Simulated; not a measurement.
# Hg2P: a trial structure relaxed

Aim: relax Hg2P from this start, marcasite type (Pnnm, No. 58), and see where it ends.

Program: an electronic-structure code. Level of theory: DFT PBE, scalar-relativistic, plane waves, PAW. These are calculated values, not measurements.

### Step 1. The structure to begin with

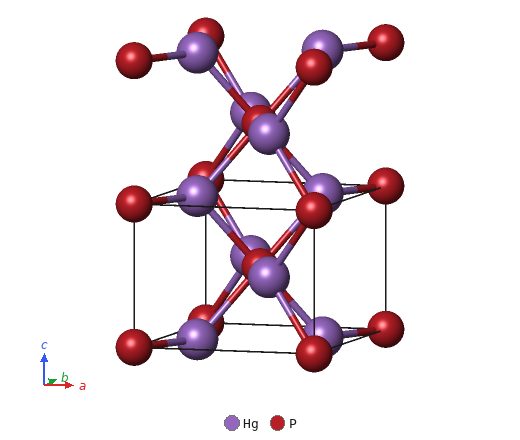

The starting structure, seen slightly off an axis (mercury purple, phosphorus red). 1×1×2 cells are drawn. Atoms on the faces are drawn again on the opposite ones.

As a file:

```
Hg P
1.0
     5.09535    0.00000    0.00000
     0.00000    6.21884    0.00000
     0.00000    0.00000    3.88222
Hg P
4 2
Direct
  0.20040 0.37870 0.00000
  0.79960 0.62130 0.00000
  0.70040 0.12130 0.50000
  0.29960 0.87870 0.50000
  0.00000 0.00000 0.00000
  0.50000 0.50000 0.50000
```

This is candidate A: marcasite type (Pnnm, No. 58).

### Step 2. Probe: one point at the start (candidate A)

Contents of input.yaml:

```yaml
crystal:
  lattice:
    - [5.0953503552, 0.0, 0.0]
    - [0.0, 6.2188357866, 0.0]
    - [0.0, 0.0, 3.8822153721]
  atoms:
    - { symbol: Hg, position: [0.2004, 0.3787, 0.0] }
    - { symbol: Hg, position: [0.7996, 0.6213, 0.0] }
    - { symbol: Hg, position: [0.7004, 0.1213, 0.5] }
    - { symbol: Hg, position: [0.2996, 0.8787, 0.5] }
    - { symbol: P, position: [0.0, 0.0, 0.0] }
    - { symbol: P, position: [0.5, 0.5, 0.5] }
basis:
  ecutwfc: 420
kpoints:
  mp_grid: { grid: [4, 4, 6] }
hamiltonian:
  xc: pbe
scf:
  occupations: { method: gaussian, width: 0.1 }
  lower_state_search: "off"
output:
  forces: true
  stress: true
  eigenvalues: true
```

Run with:

```sh
$ dft run input.yaml --threads 1 --pin off --max-ram 2560MiB --backend cpu --events-out ev --progress --plain --runs-dir out
```

The log of the run (excerpt; [...] marks lines left out):

```text
[...]
SCF converged after 6 iterations
Free energy (F): -56762.279406 eV
[...]
E sigma→0 (E₀):  -56762.273218 eV
Entropy (-TS):   -0.012377 eV (-2.063 meV/atom)
Fermi energy:    14.106532 eV
[...]
--- Forces (eV/Å), atoms counted from 1 ---
  atom   1  Hg     1.30719619    -1.27678377     0.00000000
  atom   2  Hg    -1.30719619     1.27678377     0.00000000
  atom   3  Hg     1.30719619     1.27678377     0.00000000
  atom   4  Hg    -1.30719619    -1.27678377     0.00000000
  atom   5  P      0.00000000     0.00000000     0.00000000
  atom   6  P      0.00000000     0.00000000     0.00000000
[...]
--- Stress (GPa, compression-positive) ---
       21.700044       0.000000       0.000000
        0.000000      15.133943       0.000000
        0.000000       0.000000      12.132680
  P = ⅓ Tr σ = 16.3222 GPa (163.222 kbar)
--- Band table (eV; the first three rows and the last of 36) ---
[...]
```

Run time: 21 s. Hardware: 1 thread of Arm Neoverse N1, shared host; peak memory 0.45 GiB.

The probe gives pressure 16.3 GPa, largest force 1.83 eV/Å, gap on this mesh none (metal). With stress or forces this large, a rough relaxation on a coarse mesh goes ahead of the careful one.

### Step 3. A loose first relaxation (candidate A)

input.yaml: that of step 2 with these lines changed.

```diff
@@ -15,3 +15,3 @@
 kpoints:
-  mp_grid: { grid: [4, 4, 6] }
+  mp_grid: { grid: [4, 4, 4] }
 hamiltonian:
@@ -25 +25,6 @@
   eigenvalues: true
+relax:
+  adjacent_minimum: "off"
+  f_tol: 0.04
+  max_steps: 70
+  cell: { stress_tol: 0.4 }
```

Run with:

```sh
$ dft run input.yaml --threads 1 --pin off --max-ram 2560MiB --backend cpu --events-out ev --progress --plain --runs-dir out
```

The log of the run:

```text
Warning: RAYON_NUM_THREADS=1 ignored (pool sized by the plan → 1); use --threads N
Engine: dft, aarch64-unknown-linux-gnu
Pseudopotentials: kind: paw
Pseudopotential: Hg, paw, valence charge 20, recommended cutoff 420 eV (normal), Hg.paw
Pseudopotential: P, paw, valence charge 5, recommended cutoff 420 eV (normal), P.paw
Functional definition: PBE
  parameter kappa = 0.804
  parameter beta = 0.06672455060314922
  exchange = pbe_x(kappa = kappa, mu = beta*pi^2/3)
  correlation = pbe_c(beta = beta)
Crystal: 6 atoms, lattice volume = 123.016 Å³
Basis set: ecut = 420 eV, 2421 PW (Γ), exchange–correlation on 72×90×54 points (8 copies of the dense FFT grid, shifted against one another)
Bands: 54, of which v1, the nominal top of the filled ones, is band 45 counted from 1 (44 counted from 0)
Symmetry: 8 space group operations
Space group: Pnnm (ITA 58), of the structure as read, at distance tolerance 5.0e-5 Å
k-points: 27 of 64
Non-local potential: Hg, projectors of the file, l = 0: 3, l = 1: 2, l = 2: 2, l = 3: 1
Non-local potential: P, projectors of the file, l = 0: 2, l = 1: 2, l = 2: 2
PAW form: soft (Blöchl's): semilocal exchange-correlation on the pseudo side does not see the compensation charge
PAW one-centre angular grid: Hg, 590 points (default); XC on 64 Gauss nodes
PAW one-centre angular grid: P, 110 points (default); XC on 64 Gauss nodes
Initial density: superposition of atomic densities (neutral atoms: chi_scale 0, normalization atom), corrected by the library's trained network
Initial wavefunctions: pseudopotential atomic-orbital guess
Functional: x = pbe(κ = 0.804, μ = 0.2195149727645171), c = pbe(β = 0.06672455060314922)
SCF iter   1: F=—  HF=-56762.072788 eV  |F-HF|=—  |Δ(HF+E_count)|=         —  Δρ=2.15e-3  dr2=3.92e-3  ethr=1.77e-3  ⟨swp⟩=8.4  Hψ=6324  notcnv=0  defer=19
preconditioner: auto → Kerker (q_TF=auto, 2.590 Å⁻¹)  [metal: Δε(μ)=0.056 eV  Ē_g=10.696 eV  σ=0.100 eV  W_gap=0.31  n_scr=38 (ndim 8)  ℏωp=25.5 eV  f_vac=0.007  D(μ)=3.78/eV (n_scr^D=28)]
SCF iter   2: F=—  HF=-56762.072858 eV  |F-HF|=—  |Δ(HF+E_count)|=   7.02e-5  Δρ=1.28e-3  dr2=1.48e-3  ethr=4.35e-6  ⟨swp⟩=2.4  Hψ=2193  notcnv=0  defer=27
SCF iter   3: F=—  HF=-56762.072885 eV  |F-HF|=—  |Δ(HF+E_count)|=   2.72e-5  Δρ=1.75e-4  dr2=3.21e-5  ethr=1.64e-6  ⟨swp⟩=2.0  Hψ=2153  notcnv=0  defer=27
SCF iter   4: F=—  HF=-56762.072882 eV  |F-HF|=—  |Δ(HF+E_count)|=   3.68e-6  Δρ=7.40e-5  dr2=6.65e-6  ethr=3.57e-8  ⟨swp⟩=2.0  Hψ=2101  notcnv=0  defer=27
SCF iter   5: F=—  HF=-56762.072886 eV  |F-HF|=—  |Δ(HF+E_count)|=   3.75e-6  Δρ=1.79e-5  dr2=4.07e-7  ethr=7.39e-9  ⟨swp⟩=2.0  Hψ=2116  notcnv=0  defer=27
SCF iter   6: F=-56762.072886 eV  HF=-56762.072886 eV  |F-HF|=5.66e-9  |Δ(HF+E_count)|=   2.78e-7  Δρ=5.89e-6  dr2=4.62e-8  ethr=1.11e-10  ⟨swp⟩=11.2  Hψ=6488  notcnv=0
SCF 1 converged in 6 iterations: F = -56762.072886 eV  dr2 = 4.62e-8
relax step   1: F+E_penalty+E_count = -56762.07288582 eV  Δ(F+E_penalty+E_count) = +0.000e0 eV  max|allowed force component| = 1.337e0 eV/Å  Δτ_max = 0.0000 Å  P = +16.567 GPa  Ω = 123.016 Å³  (6 SCF iters, dr2 threshold 1.00e-7 eV, accepted)
Crystal: 6 atoms, lattice volume = 136.826 Å³
Basis set: ecut = 420 eV, 2657 PW (Γ), exchange–correlation on 72×90×54 points (8 copies of the dense FFT grid, shifted against one another)
Initial density: handed on by an earlier stage of this run
Initial wavefunctions: those handed on with the density
iter 1 solved again at ethr=1.37e-4 eV; its pass at ethr=3.10e-3 eV (dr2=1.23e-1 eV) is discarded
SCF iter   1: F=—  HF=-56763.331144 eV  |F-HF|=—  |Δ(HF+E_count)|=         —  Δρ=7.46e-3  dr2=1.30e-1  ethr=1.37e-4  ⟨swp⟩=2.1  Hψ=7297  notcnv=0
preconditioner: auto → LDOS  [metal: Δε(μ)=0.055 eV  Ē_g=10.191 eV  σ=0.100 eV  W_gap=0.30  n_scr=38 (ndim 8)  ℏωp=24.2 eV  f_vac=0.020  D(μ)=4.37/eV (n_scr^D=34)  β→1.0]
SCF iter   2: F=—  HF=-56763.302830 eV  |F-HF|=—  |Δ(HF+E_count)|=   2.83e-2  Δρ=4.52e-3  dr2=2.97e-2  ethr=1.37e-4  ⟨swp⟩=2.0  Hψ=2427  notcnv=0
SCF iter   3: F=—  HF=-56763.297778 eV  |F-HF|=—  |Δ(HF+E_count)|=   5.05e-3  Δρ=2.69e-3  dr2=1.26e-2  ethr=3.30e-5  ⟨swp⟩=2.0  Hψ=2812  notcnv=0
SCF iter   4: F=—  HF=-56763.294134 eV  |F-HF|=—  |Δ(HF+E_count)|=   3.64e-3  Δρ=6.81e-4  dr2=1.16e-3  ethr=1.40e-5  ⟨swp⟩=2.0  Hψ=2105  notcnv=0
SCF iter   5: F=—  HF=-56763.293798 eV  |F-HF|=—  |Δ(HF+E_count)|=   3.36e-4  Δρ=1.77e-4  dr2=6.25e-5  ethr=1.29e-6  ⟨swp⟩=2.0  Hψ=2106  notcnv=0
SCF iter   6: F=—  HF=-56763.293797 eV  |F-HF|=—  |Δ(HF+E_count)|=   1.13e-6  Δρ=3.89e-5  dr2=1.94e-6  ethr=6.94e-8  ⟨swp⟩=2.1  Hψ=2167  notcnv=0
SCF iter   7: F=-56763.293798 eV  HF=-56763.293798 eV  |F-HF|=5.92e-9  |Δ(HF+E_count)|=   1.24e-6  Δρ=8.74e-6  dr2=1.09e-7  ethr=6.67e-10  ⟨swp⟩=10.3  Hψ=6554  notcnv=0
SCF 2 converged in 7 iterations: F = -56763.293798 eV  dr2 = 1.09e-7
relax step   2: F+E_penalty+E_count = -56763.29379782 eV  Δ(F+E_penalty+E_count) = -1.221e0 eV  max|allowed force component| = 3.053e-1 eV/Å  Δτ_max = 0.0843 Å  P = +5.130 GPa  Ω = 136.826 Å³  energy of the carried Pulay correction = -4.338e-3 eV  (7 SCF iters, dr2 threshold 6.00e-7 eV, accepted)
Crystal: 6 atoms, lattice volume = 144.203 Å³
Basis set: ecut = 420 eV, 2859 PW (Γ), exchange–correlation on 72×90×54 points (8 copies of the dense FFT grid, shifted against one another)
iter 1 solved again at ethr=2.56e-5 eV; its pass at ethr=3.10e-3 eV (dr2=2.31e-2 eV) is discarded
SCF iter   1: F=—  HF=-56763.482883 eV  |F-HF|=—  |Δ(HF+E_count)|=         —  Δρ=3.21e-3  dr2=2.43e-2  ethr=2.56e-5  ⟨swp⟩=2.2  Hψ=7251  notcnv=0
preconditioner: auto → LDOS  [metal: Δε(μ)=0.026 eV  Ē_g=9.873 eV  σ=0.100 eV  W_gap=0.14  n_scr=42 (ndim 8)  ℏωp=23.5 eV  f_vac=0.026  D(μ)=5.10/eV (n_scr^D=42)  β→1.0]
SCF iter   2: F=—  HF=-56763.478551 eV  |F-HF|=—  |Δ(HF+E_count)|=   4.33e-3  Δρ=2.27e-3  dr2=8.81e-3  ethr=2.56e-5  ⟨swp⟩=2.2  Hψ=2238  notcnv=0
SCF iter   3: F=—  HF=-56763.476616 eV  |F-HF|=—  |Δ(HF+E_count)|=   1.93e-3  Δρ=1.02e-3  dr2=2.43e-3  ethr=9.79e-6  ⟨swp⟩=2.0  Hψ=2575  notcnv=0
SCF iter   4: F=—  HF=-56763.476023 eV  |F-HF|=—  |Δ(HF+E_count)|=   5.94e-4  Δρ=3.83e-4  dr2=4.50e-4  ethr=2.70e-6  ⟨swp⟩=2.7  Hψ=2191  notcnv=0
SCF iter   5: F=—  HF=-56763.475926 eV  |F-HF|=—  |Δ(HF+E_count)|=   9.68e-5  Δρ=1.07e-4  dr2=3.08e-5  ethr=5.00e-7  ⟨swp⟩=2.0  Hψ=2088  notcnv=0
SCF iter   6: F=—  HF=-56763.475917 eV  |F-HF|=—  |Δ(HF+E_count)|=   9.04e-6  Δρ=2.29e-5  dr2=9.75e-7  ethr=3.42e-8  ⟨swp⟩=2.0  Hψ=2209  notcnv=0
SCF iter   7: F=-56763.475918 eV  HF=-56763.475918 eV  |F-HF|=1.03e-8  |Δ(HF+E_count)|=   4.19e-7  Δρ=4.61e-6  dr2=3.08e-8  ethr=6.67e-10  ⟨swp⟩=7.5  Hψ=6044  notcnv=0
SCF 3 converged in 7 iterations: F = -56763.475918 eV  dr2 = 3.08e-8
relax step   3: F+E_penalty+E_count = -56763.47591761 eV  Δ(F+E_penalty+E_count) = -1.821e-1 eV  max|allowed force component| = 1.645e-1 eV/Å  Δτ_max = 0.0250 Å  P = +1.628 GPa  Ω = 144.203 Å³  energy of the carried Pulay correction = -6.473e-3 eV  (7 SCF iters, dr2 threshold 6.00e-7 eV, accepted)
[... 12 lines left out ...]
relax step   4: F+E_penalty+E_count = -56763.52865062 eV  Δ(F+E_penalty+E_count) = -5.273e-2 eV  max|allowed force component| = 4.318e-2 eV/Å  Δτ_max = 0.0757 Å  P = -0.182 GPa  Ω = 150.164 Å³  energy of the carried Pulay correction = -8.115e-3 eV  (7 SCF iters, dr2 threshold 6.00e-7 eV, accepted)
[... 11 lines left out ...]
relax step   5: F+E_penalty+E_count = -56763.53284389 eV  Δ(F+E_penalty+E_count) = -4.193e-3 eV  max|allowed force component| = 8.796e-3 eV/Å  Δτ_max = 0.0242 Å  P = -0.060 GPa  Ω = 149.242 Å³  energy of the carried Pulay correction = -7.865e-3 eV  (6 SCF iters, dr2 threshold 1.17e-7 eV, accepted)
[... 11 lines left out ...]
relax step   6: F+E_penalty+E_count = -56763.54934228 eV  Δ(F+E_penalty+E_count) = -1.650e-2 eV  max|allowed force component| = 8.413e-3 eV/Å  Δτ_max = 0.0000 Å  P = +0.122 GPa  Ω = 149.242 Å³  stress off target by 4.60e-1 GPa  SCF on the basis re-selected at this cell (its energy is not comparable with the rows above)  (6 SCF iters)
[... 12 lines left out ...]
relax step   7: F+E_penalty+E_count = -56763.55646875 eV  Δ(F+E_penalty+E_count) = -7.126e-3 eV  max|allowed force component| = 1.065e-2 eV/Å  Δτ_max = 0.0150 Å  P = -0.136 GPa  Ω = 149.755 Å³  energy of the carried Pulay correction = -1.272e-4 eV  (6 SCF iters, dr2 threshold 5.29e-7 eV, accepted)
[... 13 lines left out ...]
relax step   8: F+E_penalty+E_count = -56763.55357144 eV  Δ(F+E_penalty+E_count) = +2.897e-3 eV  max|allowed force component| = 6.474e-2 eV/Å  Δτ_max = 0.0594 Å  P = -0.264 GPa  Ω = 148.732 Å³  energy of the carried Pulay correction = +1.350e-4 eV  (8 SCF iters, rejected (line search))
[... 13 lines left out ...]
relax step   9: F+E_penalty+E_count = -56763.56215043 eV  Δ(F+E_penalty+E_count) = -5.682e-3 eV  max|allowed force component| = 5.198e-3 eV/Å  Δτ_max = 0.0211 Å  P = -0.089 GPa  Ω = 148.963 Å³  energy of the carried Pulay correction = +7.393e-5 eV  (8 SCF iters, accepted)
iter 1 solved again at ethr=3.58e-8 eV; its pass at ethr=3.10e-3 eV (dr2=3.22e-5 eV) is discarded
SCF iter   1: F=—  HF=-56763.561455 eV  |F-HF|=—  |Δ(HF+E_count)|=         —  Δρ=1.94e-4  dr2=2.11e-6  ethr=3.58e-8  ⟨swp⟩=4.7  Hψ=10374  notcnv=0
preconditioner: auto → LDOS  [metal: Δε(μ)=0.039 eV  Ē_g=9.665 eV  σ=0.100 eV  W_gap=0.22  n_scr=38 (ndim 8)  ℏωp=23.2 eV  f_vac=0.028  D(μ)=3.78/eV (n_scr^D=22)  β→1.0]
SCF iter   2: F=—  HF=-56763.562118 eV  |F-HF|=—  |Δ(HF+E_count)|=   6.63e-4  Δρ=8.24e-6  dr2=5.82e-8  ethr=2.34e-9  ⟨swp⟩=2.1  Hψ=2264  notcnv=0
SCF iter   3: F=—  HF=-56763.562118 eV  |F-HF|=—  |Δ(HF+E_count)|=   1.17e-8  Δρ=3.69e-6  dr2=1.71e-8  ethr=4.27e-12  ⟨swp⟩=8.9  Hψ=7085  notcnv=0
SCF iter   4: F=-56763.562118 eV  HF=-56763.562118 eV  |F-HF|=4.95e-10  |Δ(HF+E_count)|=   3.70e-9  Δρ=6.67e-7  dr2=7.45e-10  ethr=4.27e-12  ⟨swp⟩=3.0  Hψ=5794  notcnv=0
SCF 10 converged in 4 iterations: F = -56763.562118 eV  dr2 = 7.45e-10
relax step  10: F+E_penalty+E_count = -56763.56211754 eV  Δ(F+E_penalty+E_count) = +3.288e-5 eV  max|allowed force component| = 5.192e-3 eV/Å  Δτ_max = 0.0000 Å  P = -0.088 GPa  Ω = 148.963 Å³  stress off target by 9.88e-2 GPa  SCF on the basis re-selected at this cell (its energy is not comparable with the rows above)  (4 SCF iters)
basis re-selected at this cell: Δ(F+E_penalty+E_count) = +3.288e-5 eV, ΔP = +0.000 GPa vs the last step (what re-selecting the basis moved, of the pressure what is left beyond the Pulay correction that the steps carried, after the strain that the cell walked since its last selection, with what the two solves' SCF thresholds leave and, on support functions, any second-order correction that the steps lacked; it is no measure of the basis error at this ecutwfc). This SCF's stress stands 9.88e-2 GPa from its target on what of the cell is left free (relax.cell.stress_tol is 4.00e-1 GPa) and its largest allowed force component is 5.19e-3 eV/Å (relax.f_tol is 4.00e-2 eV/Å): within both
SCF converged after 4 iterations
Free energy (F): -56763.562118 eV
Harris-Foulkes:  -56763.562118 eV  (|F-HF|=4.95e-10)
Internal energy: -56763.543227 eV  (E = F + TS)
E sigma→0 (E₀):  -56763.552672 eV
Entropy (-TS):   -0.018891 eV (-3.148 meV/atom)
Fermi energy:    10.725362 eV
--- Per-component energies (eV) ---
  E_band       = -1823.308628
  E_kinetic    = 2550.626099
  E_local      = -12127.534576  (includes V_loc(G=0)·N_el)
  E_nonlocal   = 356.220190
  E_hartree    = 5173.237164
  E_xc         = -1002.476684
  E_vxc        = -1167.795868  (∫ρ·V_xc dr)
  E_paw        = -40916.123670  (= ΣΔE_a)
  E_vpaw       = -1781.304742  (= ΣTr[D̂ρ^β])
  E_aug_tail   = 0.003732  (compensation charges beyond the density's cutoff)
  E_ewald      = -10797.495481
  E_smearing   = -0.018891  (= −TS)
  E_closure    = 0.000000  (closes the sum)
  Σ components = -56763.562118   (vs F -56763.562118, Δ=0.00e0)
--- Forces (eV/Å), atoms counted from 1 ---
  atom   1  Hg    -0.00315401     0.00519244     0.00000000
  atom   2  Hg     0.00315401    -0.00519244     0.00000000
  atom   3  Hg    -0.00315401    -0.00519244     0.00000000
  atom   4  Hg     0.00315401     0.00519244     0.00000000
  atom   5  P      0.00000000    -0.00000000     0.00000000
  atom   6  P      0.00000000     0.00000000     0.00000000
  max |Σ_I F_I| component: 4.34e-18 eV/Å
--- Stress (GPa, compression-positive) ---
       -0.073529       0.000000       0.000000
        0.000000      -0.098828       0.000000
        0.000000       0.000000      -0.092286
  P = ⅓ Tr σ = -0.0882 GPa (-0.882 kbar)
--- Band table (eV; the first three rows and the last of 27) ---
  k-point 0: bands = ["-104.0555", "-104.0555", "-104.0551", "-104.0550", "-52.5187", "-52.5183", "-52.5172", "-52.5162", "-52.5102", "-52.5085", "-52.4914", "-52.4912", "-52.4892", "-52.4879", "-52.4873", "-52.4870", "-0.8263", "0.1239", "3.1606", "3.3804", "3.4417", "3.5336", "3.5953", "3.6108", "3.8130", "3.8473", "3.8556", "3.9246", "3.9526", "3.9527", "3.9870", "3.9996", "4.0609", "4.2908", "4.3580", "4.3684", "4.4758", "4.7594", "5.9300", "6.4765", "7.4851", "8.4408", "8.8035", "9.5595", "9.6443", "11.2138", "11.4084", "15.0164", "15.0351", "15.1309", "15.3434", "16.6299", "16.8518", "17.3960"]
  k-point 1: bands = ["-104.0555", "-104.0555", "-104.0551", "-104.0550", "-52.5185", "-52.5180", "-52.5174", "-52.5165", "-52.5100", "-52.5087", "-52.4913", "-52.4912", "-52.4894", "-52.4885", "-52.4876", "-52.4875", "-0.5022", "0.1832", "3.3164", "3.3418", "3.5435", "3.5957", "3.6036", "3.6197", "3.7249", "3.7971", "3.8095", "3.8778", "3.9200", "3.9773", "4.1160", "4.1499", "4.1781", "4.2632", "4.3235", "4.3624", "4.4190", "4.9625", "6.3942", "6.6072", "6.8843", "7.8207", "9.2191", "9.2618", "9.5655", "10.7442", "12.5156", "12.5913", "13.1867", "15.2329", "15.4783", "15.5910", "15.8505", "17.2024"]
  k-point 2: bands = ["-104.0555", "-104.0555", "-104.0550", "-104.0550", "-52.5179", "-52.5179", "-52.5172", "-52.5172", "-52.5093", "-52.5093", "-52.4913", "-52.4913", "-52.4894", "-52.4894", "-52.4880", "-52.4880", "0.0532", "0.0532", "3.4535", "3.4535", "3.5275", "3.5275", "3.6589", "3.6589", "3.6749", "3.6749", "3.8196", "3.8196", "3.8932", "3.8932", "4.2225", "4.2225", "4.3133", "4.3133", "4.4882", "4.4882", "4.6829", "4.6829", "6.2654", "6.2654", "7.5045", "7.5045", "9.0302", "9.0302", "10.6067", "10.6067", "11.4837", "11.4837", "13.3715", "13.3715", "14.6418", "14.6418", "15.0576", "15.0576"]
  k-point 26: bands = ["-104.0555", "-104.0555", "-104.0551", "-104.0551", "-52.5186", "-52.5186", "-52.5166", "-52.5166", "-52.5092", "-52.5092", "-52.4915", "-52.4915", "-52.4893", "-52.4893", "-52.4880", "-52.4880", "0.0681", "0.0681", "3.3304", "3.3304", "3.4867", "3.4867", "3.5769", "3.5769", "3.7121", "3.7121", "3.9809", "3.9809", "4.1048", "4.1048", "4.1758", "4.1758", "4.4048", "4.4048", "4.4681", "4.4681", "4.9912", "4.9912", "6.4016", "6.4016", "6.4418", "6.4418", "8.0171", "8.0171", "11.1933", "11.1933", "12.7080", "12.7080", "13.9977", "13.9977", "15.0565", "15.0565", "17.1551", "17.1551"]
--- Relaxed structure (8 steps of the walk, 7 accepted, 2 SCFs on fresh bases) ---
  F+E_penalty+E_count = -56763.56211754 eV   max|allowed force component| = 5.192e-3 eV/Å   (the final SCF, on the basis selected at the relaxed cell)
  cell:  # Å, volume = 148.9625 Å³
    - [5.910928067971544, 0.0, 0.0]
    - [0.0, 6.38076264140909, 0.0]
    - [0.0, 0.0, 3.949559958704993]
  atoms:
    - { symbol: Hg, position: [0.214247032607855, 0.3647190865898357, 0.0] }
    - { symbol: Hg, position: [0.7857529673921448, 0.6352809134101642, 0.0] }
    - { symbol: Hg, position: [0.714247032607855, 0.13528091341016432, 0.5] }
    - { symbol: Hg, position: [0.28575296739214495, 0.8647190865898355, 0.5] }
    - { symbol: P, position: [-5.67420411109532e-20, 1.859644404519884e-19, 0.0] }
    - { symbol: P, position: [0.5, 0.5, 0.5] }
```

It took 3.7 min on 1 thread of Arm Neoverse N1, shared host; peak memory 0.47 GiB.

Step by step:

| step | energy from step 1 (eV/cell) | largest force component (eV/Å) | pressure (GPa) | volume (Å³) |
| --- | --- | --- | --- | --- |
| 1 | 0.0000 | 1.3371 | 16.57 | 123.02 |
| 2 | -1.2209 | 0.3053 | 5.13 | 136.83 |
| 3 | -1.4030 | 0.1645 | 1.63 | 144.20 |
| 4 | -1.4558 | 0.0432 | -0.18 | 150.16 |
| 5 | -1.4600 | 0.0088 | -0.06 | 149.24 |
| 6 | -1.4765 | 0.0084 | 0.12 | 149.24 |
| 7 | -1.4836 | 0.0107 | -0.14 | 149.76 |
| 8 | -1.4807 | 0.0647 | -0.26 | 148.73 |
| 9 | -1.4893 | 0.0052 | -0.09 | 148.96 |
| 10 | -1.4892 | 0.0052 | -0.09 | 148.96 |

Step 1 is the start. Steps 6, 10 each repeat the geometry before them on a plane-wave basis chosen anew, so the energy can jump there without any move. Step 8 was tried and not accepted.

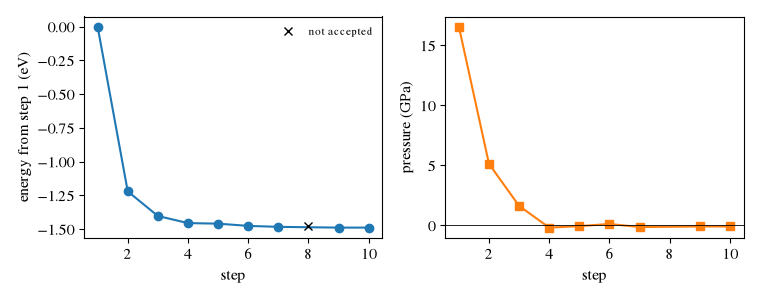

Energy and pressure along the relaxation.

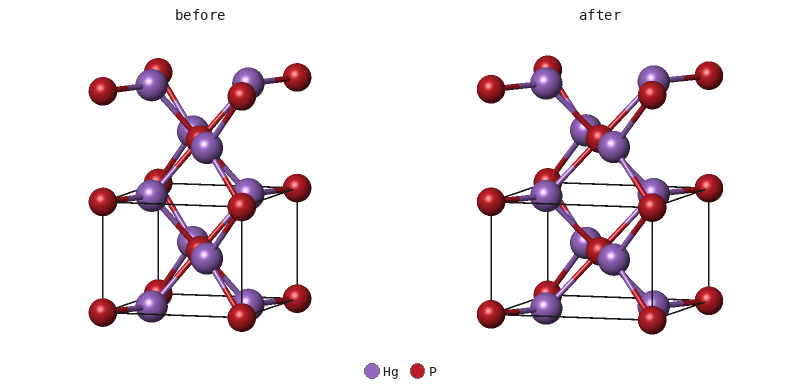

The structure before (left) and after (right) the relaxation, drawn at the same scale.

|  | before | after | change |
| --- | --- | --- | --- |
| a (Å) | 5.095 | 5.911 | +16.0 % |
| b (Å) | 6.219 | 6.381 | +2.6 % |
| c (Å) | 3.882 | 3.950 | +1.7 % |
| volume (Å³/atom) | 20.50 | 24.83 | +21.1 % |
| shortest distance (Å) | 2.539 | 2.649 | +4.3 % |
| space group (0.01 Å) | Pnnm | Pnnm | same |

The run keeps the 8 symmetry operations of the start, so it could not have lowered the symmetry.

(Continued in part 2 of 3.)
